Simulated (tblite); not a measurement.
## Run report: C6H8GeN, geometry relaxation (part 1 of 2)

- system: C6H8GeN, multiplicity 2
- method: GFN2-xTB geometry optimisation, gas phase (tblite 0.8.0)

It belongs to a series of runs on one base structure; here: H removed from sp2 C.

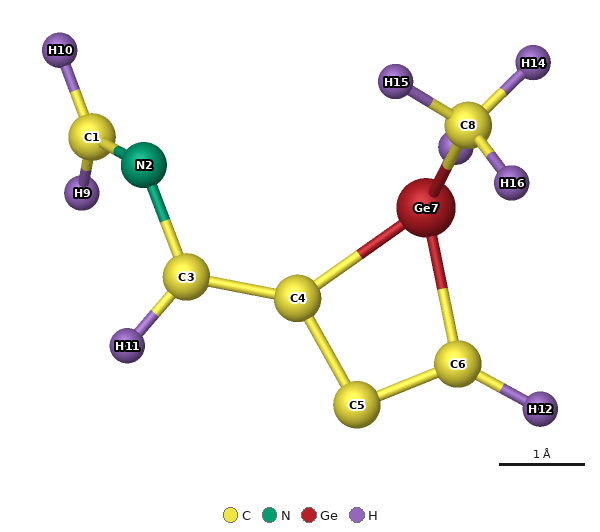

**Figure 1.** The structure as given in the input (ball-and-stick view, seen at a tilt; atoms are numbered from 1 in the order of the input). Sticks mark near contacts. Bond lengths as drawn: C–C 1.29 to 1.44 Å, C–Ge 1.86 to 1.93 Å, C–H 1.08 to 1.12 Å, C–N 1.31 to 1.42 Å and Ge–H 1.56 Å.

### The input
```
{"job": {"kind": "relax", "xc": "GFN2-xTB", "basis": "xTB"}, "charge": 0, "multiplicity": 2}
C      3.027100     0.532500     0.744700
N      2.055900     0.671700    -0.121200
C      1.475800    -0.543400    -0.572300
C      0.213000    -0.880400    -0.267200
C     -0.548200    -2.055500    -0.621700
C     -1.631500    -1.740300     0.003700
Ge    -1.121200    -0.086300     0.765800
C     -2.052000     1.443100     0.052200
H      3.375500    -0.424000     1.109100
H      3.473700     1.468100     1.108800
H      2.061200    -1.186500    -1.207100
H     -2.592200    -2.301400     0.079700
H     -0.955300    -0.070600     2.315100
H     -2.610900     1.891800     0.913800
H     -1.356600     2.186200    -0.375300
H     -2.821900     1.103800    -0.672000
```

The first line tells a small driver script what to run in tblite; the rest is the geometry in Å.

Hardware: 1 CPU thread, shared host.

Launch command:
```bash
OMP_NUM_THREADS=1 python <driver script> task.json out
```

### Log
```
step      E/eV     max force
  0    -585.25699    6.299
  1    -585.69687    4.012
  2    -585.96440    1.454
  3    -586.04532    1.580
  4    -586.13102    0.691
  5    -586.17555    0.486
  6    -586.20419    0.418
  7    -586.22327    0.340
  8    -586.23841    0.334
  9    -586.24856    0.250
 10    -586.25554    0.212
 11    -586.26186    0.215
 12    -586.26835    0.240
 13    -586.27541    0.223
 14    -586.27991    0.164
 15    -586.28272    0.124
 16    -586.28517    0.135
 17    -586.28761    0.146
 18    -586.29004    0.127
 19    -586.29259    0.184
 20    -586.29553    0.207
 21    -586.29912    0.184
 22    -586.30283    0.174
 23    -586.30578    0.167
 24    -586.30813    0.153
 25    -586.31045    0.166
 26    -586.31346    0.190
 27    -586.31783    0.205
 28    -586.32374    0.258
 29    -586.33082    0.258
 30    -586.33810    0.262
 31    -586.34457    0.203
 32    -586.35027    0.232
 33    -586.35571    0.260
 34    -586.36001    0.266
 35    -586.36548    0.375
 36    -586.37060    0.297
 37    -586.37883    0.231
 38    -586.38551    0.213
 39    -586.39406    0.178
 40    -586.39942    0.194
 41    -586.39776    0.483
 42    -586.40599    0.223
 43    -586.40862    0.204
 44    -586.41734    0.243
 45    -586.42009    0.225
 46    -586.42686    0.169
 47    -586.43175    0.157
 48    -586.43503    0.134
 49    -586.43766    0.134
 50    -586.44046    0.104
 51    -586.44307    0.111
 52    -586.44522    0.130
 53    -586.44736    0.167
 54    -586.44991    0.157
 55    -586.45381    0.140
 56    -586.45562    0.137
 57    -586.45700    0.095
 58    -586.45818    0.096
 59    -586.45981    0.116
 60    -586.46139    0.110
 61    -586.46282    0.117
 62    -586.46437    0.134
 63    -586.46644    0.158
 64    -586.46886    0.150
 65    -586.47147    0.123
 66    -586.47385    0.086
 67    -586.47466    0.066
 68    -586.47588    0.072
 69    -586.47661    0.062
 70    -586.47712    0.050
 71    -586.47760    0.077
 72    -586.47831    0.095
 73    -586.47920    0.096
 74    -586.48007    0.070
 75    -586.48094    0.087
 76    -586.48190    0.073
 77    -586.48275    0.060
 78    -586.48324    0.053
 79    -586.48347    0.035
 80    -586.48370    0.039
 81    -586.48398    0.040
 82    -586.48426    0.038
 83    -586.48449    0.035
 84    -586.48475    0.044
 85    -586.48511    0.053
 86    -586.48560    0.070
 87    -586.48621    0.088
 88    -586.48693    0.086
 89    -586.48779    0.080
 90    -586.48877    0.086
 91    -586.48965    0.066
 92    -586.49025    0.093
 93    -586.49059    0.090
 94    -586.49078    0.042
 95    -586.49105    0.037
 96    -586.49122    0.029
 97    -586.49132    0.025
 98    -586.49142    0.025
 99    -586.49154    0.028
100    -586.49171    0.033
101    -586.49195    0.037
102    -586.49236    0.046
103    -586.49305    0.064
104    -586.49377    0.072
105    -586.49273    0.221
106    -586.49502    0.055
107    -586.49541    0.041
108    -586.49583    0.033
109    -586.49626    0.041
110    -586.49646    0.035
111    -586.49666    0.028
112    -586.49676    0.026
113    -586.49686    0.028
114    -586.49696    0.032
115    -586.49704    0.033
116    -586.49708    0.029
117    -586.49712    0.022
118    -586.49717    0.014
119    -586.49721    0.013
120    -586.49724    0.012
121    -586.49726    0.012
122    -586.49729    0.016
123    -586.49733    0.015
124    -586.49736    0.014
125    -586.49739    0.011
126    -586.49741    0.011
127    -586.49743    0.009
```

### Trajectory as extended XYZ (Å, eV, eV/Å), 14 of the 128 frames kept, from step=0 to step=127
```
16
Properties=species:S:1:pos:R:3:forces:R:3 step=0 energy=-585.25699
C     3.0271    0.5325    0.7447   -2.1100   1.4270  -1.9330
N     2.0559    0.6717   -0.1212    1.8880  -1.7520   1.9730
C     1.4758   -0.5434   -0.5723   -0.3140   0.4610   0.0390
C     0.2130   -0.8804   -0.2672    4.5860   0.6000  -1.5270
C    -0.5482   -2.0555   -0.6217    1.1830   0.9110  -0.0300
C    -1.6315   -1.7403    0.0037   -5.4860  -2.9990   0.7660
Ge   -1.1212   -0.0863    0.7658   -0.1930   1.0070   1.8140
C    -2.0520    1.4431    0.0522   -1.1900   1.0400   0.1600
H     3.3755   -0.4240    1.1091    0.1190  -0.0230   0.0280
H     3.4737    1.4681    1.1088   -0.1270  -0.6230  -0.1270
H     2.0612   -1.1865   -1.2071    0.3810  -0.0050  -0.1260
H    -2.5922   -2.3014    0.0797    0.6820   0.1010  -0.2620
H    -0.9553   -0.0706    2.3151    0.0160  -0.0730  -0.3370
H    -2.6109    1.8918    0.9138    0.4700  -0.0810  -0.8190
H    -1.3566    2.1862   -0.3753   -0.5750  -0.4050   0.1420
H    -2.8219    1.1038   -0.6720    0.6700   0.4140   0.2390
16
Properties=species:S:1:pos:R:3:forces:R:3 step=10 energy=-586.25554
C     3.0391    0.5489    0.7314    0.0340  -0.0470  -0.0290
N     2.1203    0.5868   -0.1220   -0.0960  -0.0410   0.1840
C     1.5428   -0.5779   -0.6185   -0.0160  -0.0080   0.0590
C     0.2848   -0.8820   -0.3063    0.1090   0.0940  -0.0070
C    -0.6157   -1.9641   -0.5829    0.1470   0.0660  -0.0490
C    -1.7704   -1.8385    0.0529    0.0190  -0.0840  -0.0810
Ge   -1.1701   -0.0938    0.8317    0.0570  -0.0240  -0.0570
C    -2.1104    1.5039    0.0779   -0.0030   0.0130   0.0160
H     3.4467   -0.3868    1.1274    0.0820   0.0670   0.0560
H     3.4568    1.4708    1.1175   -0.0690  -0.0430  -0.1280
H     2.1878   -1.1699   -1.2616   -0.1470  -0.1060  -0.0370
H    -2.6375   -2.4663    0.0177   -0.0360  -0.0980   0.0330
H    -0.9258   -0.0706    2.3737    0.0290   0.0150   0.0270
H    -2.6544    1.9949    0.8738   -0.1040   0.1120  -0.0180
H    -1.4054    2.1935   -0.3689    0.0600   0.0470   0.0410
H    -2.7962    1.1600   -0.6878   -0.0650   0.0380  -0.0100
16
Properties=species:S:1:pos:R:3:forces:R:3 step=20 energy=-586.29553
C     3.0716    0.5439    0.7488    0.0540  -0.0080  -0.2000
N     2.1208    0.5316   -0.0678   -0.0770   0.1160   0.0180
C     1.5346   -0.6010   -0.5922    0.0120  -0.0180   0.0780
C     0.2569   -0.8572   -0.3235   -0.0530   0.0750   0.0580
C    -0.6066   -1.9544   -0.6125   -0.0570  -0.0110  -0.0150
C    -1.7637   -1.8851    0.0204   -0.0520  -0.0350   0.0140
Ge   -1.2190   -0.1027    0.8248    0.0120  -0.0290  -0.0770
C    -2.1364    1.5396    0.0920    0.0080  -0.0040  -0.0180
H     3.5596   -0.3530    1.1353    0.0710  -0.0130   0.0580
H     3.4489    1.5028    1.0795   -0.0240  -0.0530   0.0230
H     2.1256   -1.2265   -1.2540    0.0870  -0.0180   0.0480
H    -2.6005   -2.5573    0.0111    0.0160  -0.0050  -0.0030
H    -0.8980   -0.0610    2.3644   -0.0040  -0.0020  -0.0150
H    -2.7023    2.0596    0.8571   -0.0030  -0.0480   0.0210
H    -1.3954    2.2105   -0.3267    0.0490   0.0260   0.0260
H    -2.8036    1.2189   -0.7006   -0.0380   0.0260  -0.0170
16
Properties=species:S:1:pos:R:3:forces:R:3 step=29 energy=-586.33082
C     3.1332    0.5560    0.7022   -0.1090   0.0100  -0.0630
N     2.0732    0.5204    0.0261   -0.0280   0.1420   0.0610
C     1.5042   -0.6048   -0.5140    0.0890  -0.1330   0.2030
C     0.1994   -0.8316   -0.3397    0.0850  -0.0010  -0.0760
C    -0.6264   -1.9557   -0.6401    0.0140  -0.0900   0.0210
C    -1.7880   -1.9388   -0.0155   -0.0550   0.0510   0.0490
Ge   -1.3059   -0.1138    0.7735    0.0330  -0.2030  -0.0790
C    -2.1537    1.5656    0.0789   -0.0510   0.0560   0.0580
H     3.7146   -0.3174    1.0166    0.0060   0.0300  -0.1230
H     3.4812    1.5260    1.0325    0.0150  -0.0620   0.0260
H     2.1528   -1.2926   -1.0533   -0.0320  -0.0330  -0.0470
H    -2.5899   -2.6553    0.0117    0.0850   0.0840  -0.0490
H    -0.8939   -0.0595    2.2821   -0.0330   0.0220   0.0400
H    -2.7244    2.0193    0.8783   -0.0560   0.1220   0.0650
H    -1.3617    2.2374   -0.2347   -0.0660   0.0280  -0.0340
H    -2.8223    1.3537   -0.7485    0.1030  -0.0230  -0.0510
16
Properties=species:S:1:pos:R:3:forces:R:3 step=39 energy=-586.39406
C     3.1616    0.5973    0.6104   -0.0050  -0.0870   0.0620
N     1.9633    0.4975    0.2233    0.0830   0.0980  -0.0450
C     1.5121   -0.6713   -0.3399    0.0220   0.0200   0.1000
C     0.1987   -0.9028   -0.3266    0.0080   0.0250   0.0190
C    -0.6078   -2.0337   -0.6251   -0.0250  -0.0330   0.0870
C    -1.8034   -1.9821   -0.0750   -0.0370   0.0640   0.0310
Ge   -1.3480   -0.1096    0.6875   -0.0780  -0.0900  -0.1320
C    -2.1886    1.6340    0.1008    0.0410   0.0120  -0.0340
H     3.8603   -0.2468    0.6008    0.0990   0.1060  -0.0840
H     3.5226    1.5346    1.0107   -0.1140  -0.0650   0.0020
H     2.2448   -1.3725   -0.7394   -0.0130  -0.0580  -0.0970
H    -2.5904   -2.7133   -0.0423    0.0180   0.0760  -0.0380
H    -0.9724   -0.0748    2.1869   -0.0140  -0.0270   0.1670
H    -2.8139    2.0407    0.8920    0.0250  -0.0930  -0.0810
H    -1.3746    2.3208   -0.1052   -0.0030   0.0480   0.0040
H    -2.7720    1.4910   -0.8031   -0.0060   0.0030   0.0380
16
Properties=species:S:1:pos:R:3:forces:R:3 step=49 energy=-586.43766
C     3.1870    0.6158    0.5659   -0.0050  -0.0050   0.0490
N     1.9674    0.4482    0.2857    0.0560  -0.0240   0.0610
C     1.5394   -0.7149   -0.3039   -0.0040   0.0080   0.0070
C     0.2321   -0.9647   -0.2276    0.0290  -0.0820  -0.0030
C    -0.5925   -2.0831   -0.5170   -0.0450   0.0440  -0.0630
C    -1.8259   -1.9464   -0.0728   -0.0360   0.0100   0.0440
Ge   -1.3312   -0.1037    0.7026   -0.0450   0.0870  -0.0910
C    -2.1724    1.6498    0.0807    0.0240  -0.0570   0.0070
H     3.9665   -0.1224    0.3522    0.0370   0.0460   0.0020
H     3.4734    1.5157    1.0876    0.0560   0.0360  -0.0780
H     2.2623   -1.4041   -0.7503   -0.0330   0.0620  -0.0030
H    -2.6492   -2.6327   -0.1185   -0.0500   0.0120   0.0060
H    -1.0947   -0.1350    2.2415   -0.0430   0.0020   0.0200
H    -2.8463    1.9984    0.8582    0.0200  -0.0130  -0.0450
H    -1.3960    2.3909   -0.0882   -0.0050  -0.0920   0.0510
H    -2.7276    1.4971   -0.8402    0.0430  -0.0330   0.0370
16
Properties=species:S:1:pos:R:3:forces:R:3 step=59 energy=-586.45981
C     3.2139    0.6359    0.5439   -0.0220  -0.0130   0.0030
N     1.9845    0.3957    0.3819   -0.0180  -0.0200  -0.0600
C     1.5533   -0.7480   -0.2489    0.0130   0.0120  -0.0090
C     0.2468   -1.0111   -0.1666    0.0320  -0.0050  -0.0050
C    -0.6197   -2.0885   -0.5065    0.0300   0.0540  -0.0260
C    -1.8567   -1.9013   -0.0760    0.0360   0.0450   0.0080
Ge   -1.3139   -0.1074    0.7238   -0.0490   0.0210   0.0420
C    -2.1528    1.6170    0.0781    0.0080   0.0070   0.0070
H     4.0223   -0.0241    0.2137   -0.0090   0.0010  -0.0240
H     3.4953    1.5411    1.0607    0.0070   0.0000  -0.0200
H     2.2731   -1.3878   -0.7710   -0.0670   0.0190   0.0930
H    -2.7145   -2.5400   -0.1524   -0.0350  -0.0500  -0.0470
H    -1.2285   -0.1585    2.2685    0.0090  -0.0100   0.0730
H    -2.8704    1.9588    0.8187    0.0330  -0.0250  -0.0140
H    -1.3771    2.3664   -0.0455   -0.0240  -0.0260  -0.0010
H    -2.6634    1.4608   -0.8664    0.0570  -0.0110  -0.0180
```

Cost: the GFN2-xTB geometry optimisation behind this (16 atoms in its input) took 0.76 s of wall time on one thread of Arm Neoverse V2, with a peak memory of 0.18 GiB. The machine was shared with other jobs, which can slow a run.
